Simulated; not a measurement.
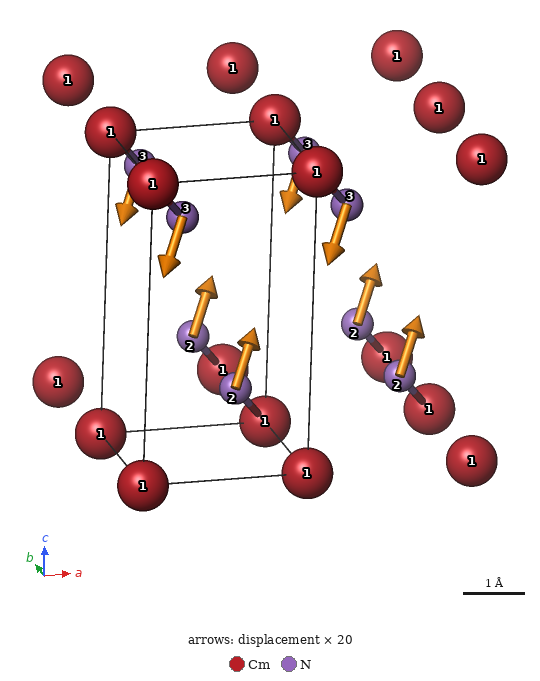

This is a relaxation of crystalline CmN2 (built on the AuTe2 type) (coarse preliminary run). The starting structure is drawn; orange arrows show the displacements (the part carried along by the change of the cell is left out), magnified 20 times.

Style: ball-and-stick. Shown: the cell of the calculation, repeated 2 × 2 × 1 with one cell outlined, slightly off an axis.

Case: volume 18.276 Å^3/atom.

Computed with an electronic-structure code, DFT PBEsol, scalar-relativistic, plane waves, PAW.

Input
```yaml
crystal:
  lattice:
    - [2.7341477339, -1.8566702502, -0.24124818]
    - [2.7341477339, 1.8566702502, -0.24124818]
    - [-0.4623982477, 0.0, 5.4410369915]
  atoms:
    - { symbol: Cm, position: [0.0, 0.0, 0.0], spin: 4.06 }
    - { symbol: "N", position: [0.7438050609, 0.7438050609, 0.1646580961] }
    - { symbol: "N", position: [0.2561949391, 0.2561949391, 0.8353419039] }
basis:
  ecutwfc: 420
  ecutrho_ratio: 4
kpoints:
  mp_grid: { grid: [6, 6, 4] }
hamiltonian:
  xc: pbesol
scf:
  occupations: { method: gaussian, width: 0.05 }
output:
  forces: true
  stress: true
  eigenvalues: true
  populations: true
magnetization:
  spin_polarized: true
relax:
  f_tol: 0.04
  max_steps: 40
  cell: { stress_tol: 0.4, fix: [volume] }
```

Atoms of which element are displaced furthest, and by how much?

Answer. Nitrogen: up to 0.056 Å, against 0.000 Å for curium.

What did the optimiser do to the structure, and how much energy did it gain?

Answer. The largest moves relative to the cell, 0.056 Å, are those of N2 and N3. N2 goes roughly along [1 1 1]. Cm stays in place. The drawn cell changes at constant volume: a = b 3.314 → 3.376 Å (+1.9 %), c 5.461 → 5.307 Å (−2.8 %), α 98.2° → 100.2°, β 98.2° → 100.2°. Some distances before and after: Cm1–Cm1 3.314 → 3.376 Å, Cm1–N2 2.373 → 2.418 Å, Cm1–N2 (another image) 1.795 → 1.826 Å. The space group stays C2/m (No. 12). The energy falls by 19.0 meV per atom in 4 accepted moves (5 points after the start). The largest force component goes from 0.66 to 0.0023 eV/Å. Pressure: 5.60 GPa at the start and −0.75 GPa at the end. At 1 point the geometry stayed and the basis and grid were re-selected for the new cell (energy shift of 0.5 meV per atom at most each time). The run may lie on a higher electronic state than the lowest, so the end point isn't shown to be the ground-state structure. The run took of the order of 90 core-seconds on a shared host.
